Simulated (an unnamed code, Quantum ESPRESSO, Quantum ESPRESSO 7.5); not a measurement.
## Charging Ti2CS2 MXene, 1 layer

How does the Fermi level of Ti2CS2 MXene, 1 layer move as charge is added against a counter-electrode?

Method: plane-wave DFT, PBEsol, GBRV ultrasoft pseudopotentials (geometry by the unnamed code with PAW datasets; geometry under PBE), in Quantum ESPRESSO 7.5.

### Step 1. Starting point

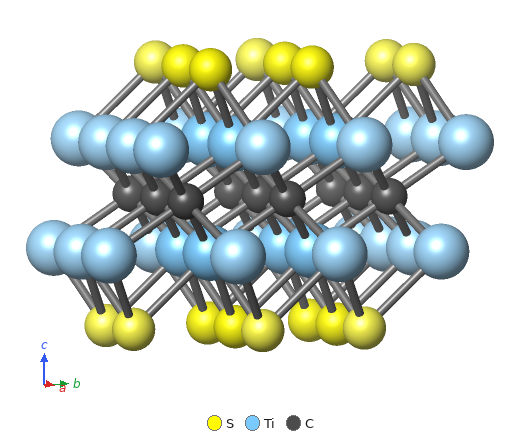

The starting structure, seen from the side, with the c axis up (sulfur yellow, titanium blue, carbon dark grey). 2×2×1 cells are drawn. Some periodic images of atoms are drawn too.

The cell holds 5 atoms: 2 S, 2 Ti and 1 C. Its edges and angles: a = 3.100 Å, b = 3.100 Å, c = 21.908 Å, α = 90.0°, β = 90.0°, γ = 120.0°. It derives from Ti2CS2. Vacuum lies along c.

### Step 2. Geometry from the unnamed code

A relaxation in the unnamed code fixes the structure of this slab for the runs on it.

Input file input.yaml:

```yaml
crystal:
  lattice:
    - [3.10024, 0.0, 0.0]
    - [-1.55012, 2.6848865978, 0.0]
    - [0.0, 0.0, 21.9084920166]
  atoms:
    - { symbol: S, position: [0.3333333333, 0.6666666667, 0.3651552099] }
    - { symbol: Ti, position: [0.6666666667, 0.3333333333, 0.4441644771] }
    - { symbol: C, position: [0.0, 0.0, 0.5] }
    - { symbol: Ti, position: [0.3333333333, 0.6666666667, 0.5558355229] }
    - { symbol: S, position: [0.6666666667, 0.3333333333, 0.6348447901] }
kpoints:
  mp_grid: { grid: [12, 12, 1] }
hamiltonian:
  xc: pbe
scf:
  occupations: { method: fermi_dirac, width: 0.05 }
  convergence: { dr2_threshold: 1.0e-08 }
efield:
  axis: 3
  dipole_correction: true
  ramp_position: 0.97
  ramp_width: 0.04
relax:
  f_tol: 0.01
  cell: { fix: [c, alpha, beta] }
output:
  write_potential: true
  write_density: true
  volumetric_format: npy
```

Command:

```bash
$ dft run input.yaml --threads 4 --pin off --max-ram 8192MiB --backend cpu --events-out ev --progress --plain --runs-dir out
```

Numbers of over 12 decimals in the logs are rounded to 6 here.

What it wrote:

```text
Warning: relax.cell: scf.convergence.dr2_threshold = 1e-8 eV is looser than the 5e-10 eV advised for a relaxation that steers and ends on the stress (1e-10 eV for each atom of the cell: 5). What an SCF threshold leaves in a stress goes as its square root, and in the free energy as the threshold itself, and one threshold admits the most on a small cell: [figures from the program's tests cut] Set scf.convergence.dr2_threshold to 5e-10 eV or tighter. The threshold is an SCF's pass mark: one that does not reach it within its budget of iterations ends unconverged, or closes short of it on a stop that the run arms, and scf.convergence.dr2_threshold's page says what that costs each kind of run
Engine: dft, aarch64-unknown-linux-gnu
Pseudopotentials: kind: paw
Pseudopotential: S, paw, valence charge 6, recommended cutoff 420 eV (normal), S.paw
Pseudopotential: Ti, paw, valence charge 12, recommended cutoff 420 eV (normal), Ti.paw
Pseudopotential: C, paw, valence charge 4, recommended cutoff 420 eV (normal), C.paw
Functional definition: PBE
  parameter kappa = 0.804
  parameter beta = 0.066725
  exchange = pbe_x(kappa = kappa, mu = beta*pi^2/3)
  correlation = pbe_c(beta = beta)
Crystal: 5 atoms, lattice volume = 182.362 Å³
Basis set: ecut = 420 eV, 3529 PW (Γ), exchange–correlation on 48×48×300 points (8 copies of the dense FFT grid, shifted against one another)
Bands: 25, of which v1, the nominal top of the filled ones, is band 20 counted from 1 (19 counted from 0)
Symmetry: 6 space group operations
k-points: 19 of 144 (time reversal used)
Non-local potential: S, projectors of the file, l = 0: 2, l = 1: 2, l = 2: 2
Non-local potential: Ti, projectors of the file, l = 0: 3, l = 1: 2, l = 2: 3, l = 3: 1
Non-local potential: C, projectors of the file, l = 0: 2, l = 1: 2, l = 2: 1
PAW form: soft (Blöchl's): semilocal exchange-correlation on the pseudo side does not see the compensation charge
PAW one-centre angular grid: S, 110 points (default); XC on 64 Gauss nodes
PAW one-centre angular grid: Ti, 590 points (default); XC on 64 Gauss nodes
PAW one-centre angular grid: C, 110 points (default); XC on 64 Gauss nodes
Initial density: superposition of atomic densities (neutral atoms: chi_scale 0, normalization atom), corrected by the library's trained network
Initial wavefunctions: pseudopotential atomic-orbital guess
Functional: x = pbe(κ = 0.804, μ = 0.219515), c = pbe(β = 0.066725)
SCF iter   1: F=—  HF=-7059.336763 eV  |F-HF|=—  |Δ(HF+E_count)|=         —  Δρ=3.72e-3  dr2=6.12e-2  ethr=1.77e-3  p=0.001 e·Å  D=5.07e-4 V/Å  ΔV_dip=-0.01 eV  dr2_dipole=1.09e-5  V_vac-E_F(+/−)=6.01/6.02 eV  ⟨swp⟩=6.9  Hψ=2436  notcnv=0
efield: sawtooth ramp at fractional position 0.9700 (set: `efield.ramp_position`, or a place that a band, a saddle search or an elastic batch's reference lends), width 0.0400; the density the first Hamiltonian is built on has a dipole p = 0.001 e·Å; the dipole correction subtracts the counter field D = 5.07e-4 V/Å, which shifts the + side's vacuum level by -0.01 eV against the − side's; the planar-averaged density in the ramp window peaks in size at 6.6e-5 e/Å³
preconditioner: auto → LDOS  [metal: Δε(μ)=0.078 eV  Ē_g=6.772 eV  σ=0.050 eV  W_gap=0.36  n_scr=14 (ndim 8)  ℏωp=13.5 eV  f_vac=0.574  D(μ)=1.91/eV (n_scr^D=8)  β→1.0]
SCF iter   2: F=—  HF=-7059.335716 eV  |F-HF|=—  |Δ(HF+E_count)|=   1.05e-3  Δρ=3.55e-3  dr2=4.52e-2  ethr=1.53e-4  p=-0.000 e·Å  D=-1.11e-4 V/Å  ΔV_dip=0.00 eV  dr2_dipole=1.06e-6  V_vac-E_F(+/−)=5.79/5.78 eV  ⟨swp⟩=2.9  Hψ=996  notcnv=0  defer=1
SCF iter   3: F=—  HF=-7059.328394 eV  |F-HF|=—  |Δ(HF+E_count)|=   7.32e-3  Δρ=7.66e-4  dr2=2.21e-3  ethr=1.13e-4  p=0.000 e·Å  D=4.69e-5 V/Å  ΔV_dip=-0.00 eV  dr2_dipole=1.47e-7  V_vac-E_F(+/−)=5.92/5.92 eV  ⟨swp⟩=2.1  Hψ=760  notcnv=0  defer=1
SCF iter   4: F=—  HF=-7059.328118 eV  |F-HF|=—  |Δ(HF+E_count)|=   2.76e-4  Δρ=1.33e-4  dr2=5.47e-5  ethr=5.53e-6  p=0.000 e·Å  D=7.21e-6 V/Å  ΔV_dip=-0.00 eV  dr2_dipole=2.01e-12  V_vac-E_F(+/−)=5.89/5.89 eV  ⟨swp⟩=3.0  Hψ=791  notcnv=0  defer=1
SCF iter   5: F=—  HF=-7059.328144 eV  |F-HF|=—  |Δ(HF+E_count)|=   2.58e-5  Δρ=2.92e-5  dr2=1.39e-6  ethr=1.37e-7  p=-0.000 e·Å  D=-1.48e-6 V/Å  ΔV_dip=0.00 eV  dr2_dipole=1.71e-9  V_vac-E_F(+/−)=5.89/5.89 eV  ⟨swp⟩=2.4  Hψ=829  notcnv=0  defer=1
SCF iter   6: F=—  HF=-7059.328153 eV  |F-HF|=—  |Δ(HF+E_count)|=   9.17e-6  Δρ=7.04e-6  dr2=9.25e-8  ethr=3.48e-9  p=-0.000 e·Å  D=-3.19e-7 V/Å  ΔV_dip=0.00 eV  dr2_dipole=1.24e-10  V_vac-E_F(+/−)=5.89/5.89 eV  ⟨swp⟩=2.8  Hψ=982  notcnv=0  defer=1
SCF iter   7: F=—  HF=-7059.328153 eV  |F-HF|=—  |Δ(HF+E_count)|=   1.13e-7  Δρ=2.01e-6  dr2=1.06e-8  ethr=2.50e-11  p=-0.000 e·Å  D=-4.43e-8 V/Å  ΔV_dip=0.00 eV  dr2_dipole=4.51e-12  V_vac-E_F(+/−)=5.89/5.89 eV  ⟨swp⟩=10.3  Hψ=3496  notcnv=0
SCF iter   8: F=-7059.328153 eV  HF=-7059.328153 eV  |F-HF|=5.88e-9  |Δ(HF+E_count)|=   4.92e-9  Δρ=5.24e-7  dr2=3.18e-10  ethr=2.50e-11  p=0.000 e·Å  D=1.48e-7 V/Å  ΔV_dip=-0.00 eV  dr2_dipole=2.07e-14  V_vac-E_F(+/−)=5.89/5.89 eV  ⟨swp⟩=9.8  Hψ=3206  notcnv=0
SCF 1 converged in 8 iterations: F = -7059.328153 eV  dr2 = 3.18e-10
  greatest PAW one-centre occupation: 0.999 electrons in one spin orbital (limit 2), on the Ti atom at site 1 (counted from 0), in its partial waves of l = 0
relax step   1: F+E_penalty+E_count = -7059.32815323 eV  Δ(F+E_penalty+E_count) = +0.000e0 eV  max|allowed force component| = 1.398e0 eV/Å  Δτ_max = 0.0000 Å  P = -0.512 GPa  Ω = 182.362 Å³  fix = [c, alpha, beta]  reactions: c -4.961 GPa  (8 SCF iters, accepted)
Crystal: 5 atoms, lattice volume = 192.571 Å³
Basis set: ecut = 420 eV, 3769 PW (Γ), exchange–correlation on 48×48×300 points (8 copies of the dense FFT grid, shifted against one another)
Initial density: handed on by an earlier stage of this run
Initial wavefunctions: those handed on with the density
iter 1 solved again at ethr=3.44e-4 eV; its pass at ethr=3.10e-3 eV (dr2=1.38e-1 eV) is discarded
SCF iter   1: F=—  HF=-7059.653934 eV  |F-HF|=—  |Δ(HF+E_count)|=         —  Δρ=7.25e-3  dr2=1.39e-1  ethr=3.44e-4  p=0.000 e·Å  D=1.59e-7 V/Å  ΔV_dip=-0.00 eV  dr2_dipole=4.02e-13  V_vac-E_F(+/−)=6.01/6.01 eV  ⟨swp⟩=1.6  Hψ=3744  notcnv=0
[...]
SCF iter   8: F=—  HF=-7059.646038 eV  |F-HF|=—  |Δ(HF+E_count)|=   7.63e-8  Δρ=2.79e-6  dr2=1.34e-8  ethr=3.80e-10  p=0.000 e·Å  D=2.52e-7 V/Å  ΔV_dip=-0.00 eV  dr2_dipole=3.89e-13  V_vac-E_F(+/−)=6.15/6.15 eV  ⟨swp⟩=2.1  Hψ=806  notcnv=0  defer=2
SCF iter   9: F=-7059.646038 eV  HF=-7059.646038 eV  |F-HF|=2.46e-11  |Δ(HF+E_count)|=   9.49e-9  Δρ=4.47e-7  dr2=5.96e-10  ethr=2.50e-11  p=0.000 e·Å  D=1.61e-7 V/Å  ΔV_dip=-0.00 eV  dr2_dipole=3.62e-13  V_vac-E_F(+/−)=6.15/6.15 eV  ⟨swp⟩=9.5  Hψ=3107  notcnv=0
SCF 3 converged in 9 iterations: F = -7059.646038 eV  dr2 = 5.96e-10
relax step   3: F+E_penalty+E_count = -7059.64603766 eV  Δ(F+E_penalty+E_count) = -1.623e-2 eV  max|allowed force component| = 4.841e-1 eV/Å  Δτ_max = 0.0645 Å  P = -0.798 GPa  Ω = 196.715 Å³  energy of the carried Pulay correction = -2.744e-3 eV  fix = [c, alpha, beta]  reactions: c -0.830 GPa  (9 SCF iters, accepted)
[...]
relax step   4: F+E_penalty+E_count = -7059.66564951 eV  Δ(F+E_penalty+E_count) = -1.961e-2 eV  max|allowed force component| = 4.299e-2 eV/Å  Δτ_max = 0.0241 Å  P = -0.007 GPa  Ω = 194.083 Å³  energy of the carried Pulay correction = -2.256e-3 eV  fix = [c, alpha, beta]  reactions: c -0.002 GPa  (8 SCF iters, accepted)
[...]
relax step   5: F+E_penalty+E_count = -7059.66575427 eV  Δ(F+E_penalty+E_count) = -1.048e-4 eV  max|allowed force component| = 6.191e-3 eV/Å  Δτ_max = 0.0016 Å  P = -0.011 GPa  Ω = 193.978 Å³  energy of the carried Pulay correction = -2.237e-3 eV  fix = [c, alpha, beta]  reactions: c -0.020 GPa  (6 SCF iters, accepted)
Initial wavefunctions: pseudopotential atomic-orbital guess (no wavefunctions were taken with the density)
iter 1 solved again at ethr=1.19e-7 eV; its pass at ethr=3.10e-3 eV (dr2=4.74e-5 eV) is discarded
SCF iter   1: F=—  HF=-7059.667616 eV  |F-HF|=—  |Δ(HF+E_count)|=         —  Δρ=1.79e-4  dr2=5.65e-6  ethr=1.19e-7  p=0.000 e·Å  D=2.56e-7 V/Å  ΔV_dip=-0.00 eV  dr2_dipole=1.22e-11  V_vac-E_F(+/−)=6.16/6.16 eV  ⟨swp⟩=4.4  Hψ=4050  notcnv=0
efield: sawtooth ramp at fractional position 0.9700 (set: `efield.ramp_position`, or a place that a band, a saddle search or an elastic batch's reference lends), width 0.0400; the density the first Hamiltonian is built on has a dipole p = 0.000 e·Å; the dipole correction subtracts the counter field D = 2.56e-7 V/Å, which shifts the + side's vacuum level by -0.00 eV against the − side's; the planar-averaged density in the ramp window peaks in size at 4.2e-6 e/Å³
preconditioner: auto → LDOS  [insulator: Δε(μ)=0.205 eV  Ē_g=6.775 eV  σ=0.050 eV  W_gap=0.77  n_scr=14 (ndim 8)  ℏωp=13.1 eV  f_vac=0.595  D(μ)=0.61/eV (n_scr^D=4)  ε∞_Penn≈4.7  β→1.0]
SCF iter   2: F=—  HF=-7059.668772 eV  |F-HF|=—  |Δ(HF+E_count)|=   1.16e-3  Δρ=6.12e-5  dr2=1.15e-5  ethr=1.41e-8  p=0.000 e·Å  D=9.23e-8 V/Å  ΔV_dip=-0.00 eV  dr2_dipole=3.47e-11  V_vac-E_F(+/−)=6.16/6.16 eV  ⟨swp⟩=3.3  Hψ=885  notcnv=0
SCF iter   3: F=—  HF=-7059.668770 eV  |F-HF|=—  |Δ(HF+E_count)|=   1.36e-6  Δρ=3.42e-5  dr2=3.58e-6  ethr=1.41e-8  p=0.000 e·Å  D=5.94e-7 V/Å  ΔV_dip=-0.00 eV  dr2_dipole=1.04e-11  V_vac-E_F(+/−)=6.16/6.16 eV  ⟨swp⟩=2.0  Hψ=667  notcnv=0
SCF iter   4: F=—  HF=-7059.668769 eV  |F-HF|=—  |Δ(HF+E_count)|=   7.52e-7  Δρ=8.66e-6  dr2=4.84e-7  ethr=8.95e-9  p=0.000 e·Å  D=2.60e-8 V/Å  ΔV_dip=-0.00 eV  dr2_dipole=1.03e-13  V_vac-E_F(+/−)=6.16/6.16 eV  ⟨swp⟩=2.0  Hψ=644  notcnv=0
SCF iter   5: F=—  HF=-7059.668769 eV  |F-HF|=—  |Δ(HF+E_count)|=   1.00e-7  Δρ=2.19e-6  dr2=1.65e-8  ethr=1.21e-9  p=0.000 e·Å  D=1.94e-7 V/Å  ΔV_dip=-0.00 eV  dr2_dipole=4.56e-13  V_vac-E_F(+/−)=6.16/6.16 eV  ⟨swp⟩=2.0  Hψ=651  notcnv=0
SCF iter   6: F=-7059.668770 eV  HF=-7059.668770 eV  |F-HF|=1.59e-9  |Δ(HF+E_count)|=   5.07e-8  Δρ=4.61e-7  dr2=4.07e-10  ethr=2.50e-11  p=0.000 e·Å  D=1.64e-7 V/Å  ΔV_dip=-0.00 eV  dr2_dipole=1.56e-14  V_vac-E_F(+/−)=6.16/6.16 eV  ⟨swp⟩=10.9  Hψ=3478  notcnv=0
SCF 6 converged in 6 iterations: F = -7059.668770 eV  dr2 = 4.07e-10
relax step   6: F+E_penalty+E_count = -7059.66876955 eV  Δ(F+E_penalty+E_count) = -3.015e-3 eV  max|allowed force component| = 6.147e-3 eV/Å  Δτ_max = 0.0000 Å  P = +0.009 GPa  Ω = 193.978 Å³  fix = [c, alpha, beta]  reactions: c -0.012 GPa  stress off target by 1.89e-2 GPa on what of the cell is left free  SCF on the basis re-selected at this cell (its energy is not comparable with the rows above)  (6 SCF iters)
basis re-selected at this cell: Δ(F+E_penalty+E_count) = -3.015e-3 eV, ΔP = +0.020 GPa vs the last step (what re-selecting the basis moved, of the pressure what is left beyond the Pulay correction that the steps carried, after the strain that the cell walked since its last selection, with what the two solves' SCF thresholds leave and, on support functions, any second-order correction that the steps lacked; it is no m [...]
SCF converged after 6 iterations
Free energy (F): -7059.668770 eV
Harris-Foulkes:  -7059.668770 eV  (|F-HF|=1.59e-9)
Internal energy: -7059.662900 eV  (E = F + TS)
E sigma→0 (E₀):  -7059.665835 eV
Entropy (-TS):   -0.005870 eV (-1.174 meV/atom)
Fermi energy:    0.017955 eV
Dipole field:    D = -0.000000 V/Å  (p = -0.000000 e·Å, saw-weighted, corrected)
Work function:   Φ+ = 6.1640 eV   Φ− = 6.1640 eV
Levels:          The Fermi level and band energies are counted from a zero that moves with the ramp; work functions are not
--- Per-component energies (eV) ---
  E_band       = -734.302309
  E_kinetic    = 846.747693
  E_local      = -31979.900863  (includes V_loc(G=0)·N_el)
  E_nonlocal   = 95.056464
  E_hartree    = 15569.629557
  E_xc         = -439.554253
  E_vxc        = -481.484711  (∫ρ·V_xc dr)
  E_paw        = -3392.160190  (= ΣΔE_a)
  E_vpaw       = -353.981905  (= ΣTr[D̂ρ^β])
  E_aug_tail   = 0.000266  (compensation charges beyond the density's cutoff)
  E_efield     = 0.000000  (sawtooth field / dipole correction)
  E_vefield    = 0.000000  (∫n·V_field dr)
  E_ewald      = 12240.518426
  E_smearing   = -0.005870  (= −TS)
  E_closure    = -0.000000  (closes the sum)
  Σ components = -7059.668770   (vs F -7059.668770, Δ=0.00e0)
--- Forces (eV/Å), atoms counted from 1 ---
  atom   1  S      0.00000000    -0.00000000     0.00524810
  atom   2  Ti    -0.00000000     0.00000000    -0.00614597
  atom   3  C      0.00000000     0.00000000     0.00000616
  atom   4  Ti     0.00000000    -0.00000000     0.00614746
  atom   5  S      0.00000000     0.00000000    -0.00525580
  max |Σ_I F_I| component: 4.11e-8 eV/Å
--- Stress (GPa, compression-positive) ---
        0.018922       0.000000       0.000000
        0.000000       0.018922      -0.000000
        0.000000      -0.000000      -0.011571
  P = ⅓ Tr σ = 0.0088 GPa (0.088 kbar)
--- Band table (eV; the first three rows and the last of 19) ---
  k-point 0: bands = [... 16 lower, -0.7317, -0.6658, 0.8891, 0.8891, 1.1168, 1.1868, 1.1868, 2.0839, ... 1 higher]
  k-point 1: bands = [... 16 lower, -0.7494, -0.3798, 0.1327, 0.4080, 0.9523, 1.5206, 1.6106, 2.1233, ... 1 higher]
  k-point 2: bands = [... 16 lower, -1.1237, -0.8443, -0.4260, -0.0723, 0.6340, 1.6634, 1.8366, 2.3086, ... 1 higher]
  k-point 18: bands = [... 16 lower, -2.7248, -2.0953, -2.0439, -2.0439, 1.9650, 2.1465, 2.1465, 2.8624, ... 1 higher]
--- Relaxed structure (5 steps of the walk, 5 accepted, 1 SCFs on fresh bases) ---
  F+E_penalty+E_count = -7059.66876955 eV   max|allowed force component| = 6.147e-3 eV/Å   (the final SCF, on the basis selected at the relaxed cell)
  cell:  # Å, volume = 193.9780 Å³
    - [3.197457, 0, 0]
    - [-1.598728, 2.769079, 0]
    - [0, 0, 21.9084920166]
  atoms:
    - { symbol: S, position: [0.333333, 0.666667, 0.374084] }
    - { symbol: Ti, position: [0.666667, 0.333333, 0.444502] }
    - { symbol: C, position: [0, 0, 0.500000] }
    - { symbol: Ti, position: [0.333333, 0.666667, 0.555498] }
    - { symbol: S, position: [0.666667, 0.333333, 0.625916] }
```

Elapsed: 14 s, on 4 threads of Arm Neoverse V2, shared host; peak memory 0.45 GiB; 50 s of CPU time.

The steps of the relaxation:

| step | energy less that of the first step (eV) | largest force component (eV/Å) | pressure (GPa) | volume (Å³) |
| --- | --- | --- | --- | --- |
| 1 | 0.0000 | 1.3977 | -0.51 | 182.36 |
| 2 | -0.3017 | 0.9245 | 0.45 | 192.57 |
| 3 | -0.3179 | 0.4841 | -0.80 | 196.71 |
| 4 | -0.3375 | 0.0430 | -0.01 | 194.08 |
| 5 | -0.3376 | 0.0062 | -0.01 | 193.98 |
| 6* | -0.3406 | 0.0061 | 0.01 | 193.98 |

Relaxation steps marked * repeat the geometry before them on a plane-wave basis chosen anew for their cell, so energy and pressure can jump there.

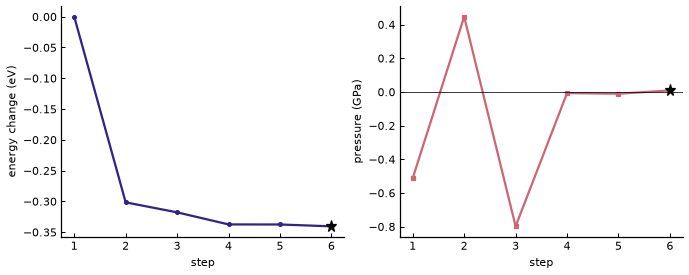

Energy and pressure along the relaxation. Stars mark steps on a basis chosen anew.

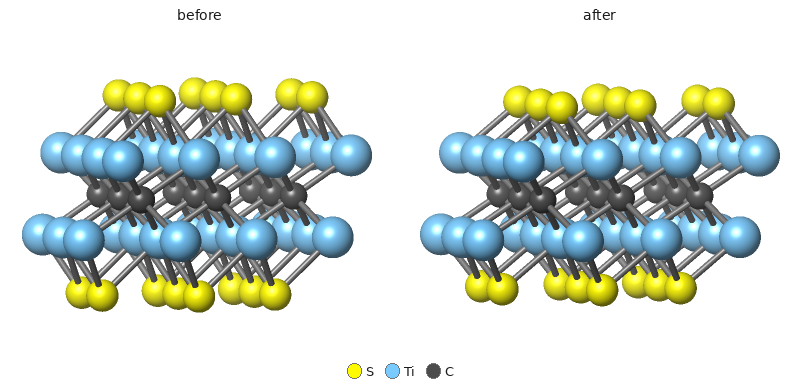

The structure before and after the relaxation, drawn at the same scale.

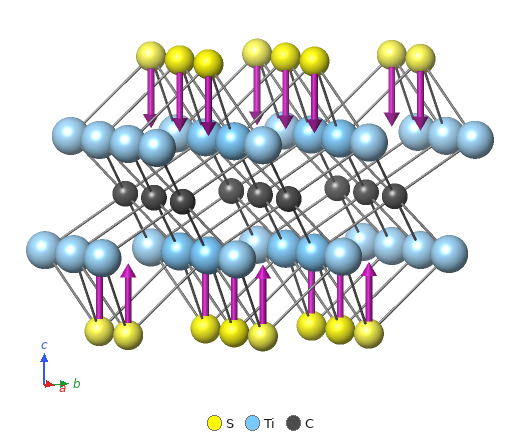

Displacements in the relaxation, exaggerated, measured against the changing cell; the longest in the cell stands for 0.20 Å. 2×2×1 cells are drawn. Some periodic images of atoms are drawn too.

| cell as run | before | after | change |
| --- | --- | --- | --- |
| a (Å) | 3.100 | 3.197 | +3.1 % |
| b (Å) | 3.100 | 3.197 | +3.1 % |

The atoms that moved most (Å, along periodic axes as changes of fractional coordinates times the final cell, across vacuum about the mean position):

| atom | dx | dy | dz | length |
| --- | --- | --- | --- | --- |
| S1 | 0.000 | 0.000 | 0.196 | 0.196 |
| S5 | 0.000 | 0.000 | -0.196 | 0.196 |
| Ti4 | 0.000 | 0.000 | -0.007 | 0.007 |
| Ti2 | 0.000 | 0.000 | 0.007 | 0.007 |

Final coordinates:

```xyz
5
Lattice="3.1975 0.0000 0.0000 -1.5987 2.7691 0.0000 0.0000 0.0000 21.9085" Properties=species:S:1:pos:R:3
S     0.0000    1.8461    8.1956
Ti    1.5987    0.9230    9.7384
C     0.0000    0.0000   10.9542
Ti    0.0000    1.8461   12.1701
S     1.5987    0.9230   13.7129
```

This step gave:

| Property | Result |
| --- | --- |
| free energy | -7059.6688 eV |
| energy at zero smearing | -7059.6658 eV |
| smearing term TS | 0.005870 eV |
| Fermi energy | 0.01795 eV |
| symmetry operations | 6 |
| work function of the upper face | 6.164 eV |
| work function of the lower face | 6.164 eV |
| dipole along the normal | -7.41e-9 e·Å |

(Continued in part 2 of 6.)

[Logs are printed without paths, hosts, clocks, repeated set-up lines and the standing remarks that a program may print on its own settings, such as how far it seeks lower states.]

[Hosts, paths, dates, database ids (printed as entryN), source tags and the programs' standing remarks are cut or masked in the printed files.]

[Maps of the electrostatic potential energy from the unnamed code leave out the sawtooth potential of an applied field or a dipole correction, so their vacuum need not be flat; planar profiles and work functions include it.]
